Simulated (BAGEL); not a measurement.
**C2H2N (SMILES [CH2]C#N): UHF/STO-3G (density fitting with qzvpp-jkfit)**

What is the energy change on altering one bond length of C2H2N at UHF/STO-3G (density fitting with qzvpp-jkfit)? 

The calculation is run with BAGEL 1.2.2.

**1. The molecule**

The species is C2H2N (5 atoms), meant as a doublet with charge 0. As SMILES, `[CH2]C#N`. The shape is that of a PBE0-D4/def2-TZVP optimisation.

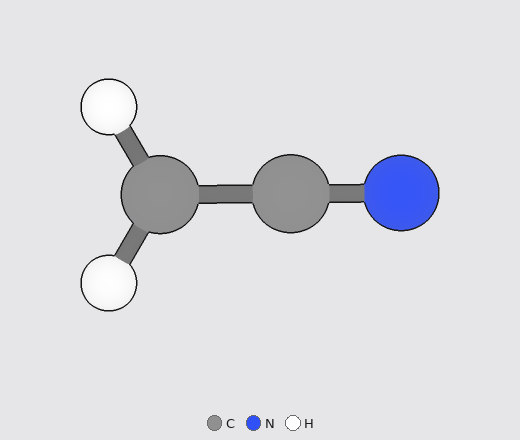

The structure, seen from a chosen angle (carbon grey, nitrogen blue, hydrogen white).

**2. A single-point energy at UHF/STO-3G (density fitting with qzvpp-jkfit)**

input.json

```json
{ "bagel" : [

{
  "title" : "molecule",
  "basis" : "sto-3g",
  "df_basis" : "qzvpp-jkfit",
  "angstrom" : true,
  "geometry" : [
    { "atom" : "C", "xyz" : [      -0.303900,       0.342000,      -0.317400 ] },
    { "atom" : "C", "xyz" : [       0.458100,      -0.524000,       0.433100 ] },
    { "atom" : "N", "xyz" : [       1.103000,      -1.256900,       1.068300 ] },
    { "atom" : "H", "xyz" : [      -1.157100,      -0.027100,      -0.869600 ] },
    { "atom" : "H", "xyz" : [      -0.050200,       1.392300,      -0.355600 ] }
  ]
},

{ "title" : "uhf", "nopen" : 1 },

{ "title" : "print", "file" : "orbitals.molden", "orbitals" : true }

]}
```

Started as:

```
$ BAGEL_NUM_THREADS=1 BAGEL input.json > input.out
```

Output:

```text
* using 1 threads per process

  ===============================================================
  ===============================================================

  *** Geometry ***

  { "atom" : "C", "xyz" : [     -0.574288,      0.646286,     -0.599799 ] },
  { "atom" : "C", "xyz" : [      0.865684,     -0.990216,      0.818440 ] },
  { "atom" : "N", "xyz" : [      2.084368,     -2.375197,      2.018794 ] },
  { "atom" : "H", "xyz" : [     -2.186602,     -0.051212,     -1.643306 ] },
  { "atom" : "H", "xyz" : [     -0.094864,      2.631066,     -0.671987 ] },

  Number of auxiliary basis functions:      263

  Since a DF basis is specified, we compute 2- and 3-index integrals:
    o Being stored without compression. Storage requirement is 0.001 GB

  Number of basis functions:       17
  Number of electrons      :       21

    * METHOD: MOLECULE                             0.04

  *** Open-shell HF ***

  === Nuclear Repulsion ===
    53.1046770533

      * DIIS with orbital gradients will be used.

  === UHF iteration (sto-3g) ===
      0       -129.49396839          0.07736328           0.00
      1       -129.54533423          0.07208463           0.00
      2       -129.57446847          0.06219307           0.00
      3       -129.63677315          0.00166441           0.00
      4       -129.63948297          0.00072491           0.00
      5       -129.64067499          0.00075437           0.00
      6       -129.64065033          0.00075493           0.00
      7       -129.64447056          0.00028819           0.00
      8       -129.64551530          0.00011098           0.00
      9       -129.64557889          0.00005450           0.00
     10       -129.64572045          0.00005517           0.00
     11       -129.64583385          0.00005505           0.00
     12       -129.64570109          0.00005625           0.00
     13       -129.64627975          0.00004001           0.00
     14       -129.64629543          0.00001373           0.00
     15       -129.64630692          0.00000651           0.00
     16       -129.64630633          0.00000486           0.00
     17       -129.64630754          0.00000168           0.00
     18       -129.64630759          0.00000026           0.00
     19       -129.64630760          0.00000022           0.00
     20       -129.64630760          0.00000020           0.00
     21       -129.64630760          0.00000005           0.00
     22       -129.64630760          0.00000002           0.00
     23       -129.64630760          0.00000001           0.00
     24       -129.64630760          0.00000001           0.00
    * SCF iteration converged.

    * S^2 (UHF) is 1.0578

    * Permanent dipole moment:
           (    0.573018,    -0.651202,     0.564381) a.u.

    * METHOD: UHF                                  0.13

    * METHOD: PRINT                                0.00

  ===============================================================
```

Wall time 0.3 s (1 thread of Arm Neoverse V1, shared host).

**3. The distorted shape at the same level**

calc.json

```json
{ "bagel" : [

{
  "title" : "molecule",
  "basis" : "sto-3g",
  "df_basis" : "qzvpp-jkfit",
  "angstrom" : true,
  "geometry" : [
    { "atom" : "C", "xyz" : [      -0.175953,       0.397351,      -0.234591 ] },
    { "atom" : "C", "xyz" : [       0.586047,      -0.468649,       0.515909 ] },
    { "atom" : "N", "xyz" : [       1.230947,      -1.201549,       1.151109 ] },
    { "atom" : "H", "xyz" : [      -1.157100,      -0.027100,      -0.869600 ] },
    { "atom" : "H", "xyz" : [       0.077747,       1.447651,      -0.272791 ] }
  ]
},

{
  "title" : "uhf",
  "charge" : 0,
  "nopen" : 1
},

{
  "title" : "print",
  "file" : "orbitals.molden",
  "orbitals" : true
}

]}
```

Started as:

```
$ BAGEL_NUM_THREADS=1 BAGEL calc.json > calc.out
```

Output:

```text
* using 1 threads per process

  ===============================================================
  ===============================================================

  *** Geometry ***

  { "atom" : "C", "xyz" : [     -0.332503,      0.750885,     -0.443313 ] },
  { "atom" : "C", "xyz" : [      1.107468,     -0.885618,      0.974927 ] },
  { "atom" : "N", "xyz" : [      2.326153,     -2.270599,      2.175281 ] },
  { "atom" : "H", "xyz" : [     -2.186602,     -0.051212,     -1.643306 ] },
  { "atom" : "H", "xyz" : [      0.146921,      2.735664,     -0.515500 ] },

  Number of auxiliary basis functions:      263

  Since a DF basis is specified, we compute 2- and 3-index integrals:
    o Being stored without compression. Storage requirement is 0.001 GB

  Number of basis functions:       17
  Number of electrons      :       21

    * METHOD: MOLECULE                             0.04

  *** Open-shell HF ***

  === Nuclear Repulsion ===
    52.5710505470

      * DIIS with orbital gradients will be used.

  === UHF iteration (sto-3g) ===
      0       -129.47318546          0.07815314           0.00
      1       -129.52444300          0.07333115           0.00
      2       -129.55413956          0.06340731           0.00
      3       -129.61904998          0.00174865           0.00
      4       -129.62190603          0.00077424           0.00
      5       -129.62320549          0.00076959           0.00
      6       -129.62333812          0.00076633           0.00
      7       -129.62713683          0.00031252           0.00
      8       -129.62826957          0.00010033           0.00
      9       -129.62838743          0.00006437           0.00
     10       -129.62853821          0.00006458           0.00
     11       -129.62871969          0.00006340           0.00
     12       -129.62883990          0.00005708           0.00
     13       -129.62912749          0.00003370           0.00
     14       -129.62913510          0.00001408           0.00
     15       -129.62913379          0.00000565           0.00
     16       -129.62913544          0.00000131           0.00
     17       -129.62913546          0.00000047           0.00
     18       -129.62913548          0.00000014           0.00
     19       -129.62913548          0.00000009           0.00
     20       -129.62913548          0.00000006           0.00
     21       -129.62913548          0.00000004           0.00
     22       -129.62913548          0.00000003           0.00
     23       -129.62913548          0.00000001           0.00
     24       -129.62913548          0.00000001           0.00
    * SCF iteration converged.

    * S^2 (UHF) is 1.0712

    * Permanent dipole moment:
           (    0.593029,    -0.647548,     0.578409) a.u.

    * METHOD: UHF                                  0.13

    * METHOD: PRINT                                0.00

  ===============================================================
```

Wall time 0.3 s (1 thread of Arm Neoverse V1, shared host).

**4. Results**

At UHF/STO-3G (density fitting with qzvpp-jkfit):

```
                                                         quantity          value
                                        first shape: total energy  -129.64631 Eh
                                       first shape: dipole moment         2.63 D
                                                first shape: ⟨S²⟩          1.058
                                    distorted shape: total energy  -129.62914 Eh
                                   distorted shape: dipole moment         2.67 D
                                            distorted shape: ⟨S²⟩          1.071
energy change with the C1–H4 bond stretched from 1.081 to 1.243 Å       0.467 eV
```

With the C1–H4 bond stretched from 1.081 to 1.243 Å the energy rises by 0.47 eV (10.8 kcal/mol). The first shape isn't relaxed at this level, so the change isn't measured from a minimum. The minimal basis adds a large error of its own. ⟨S²⟩ (first shape) is 1.06 where a pure doublet has 0.75: the reference is spin-contaminated. ⟨S²⟩ (distorted shape) is 1.07 where a pure doublet has 0.75: the reference is spin-contaminated.
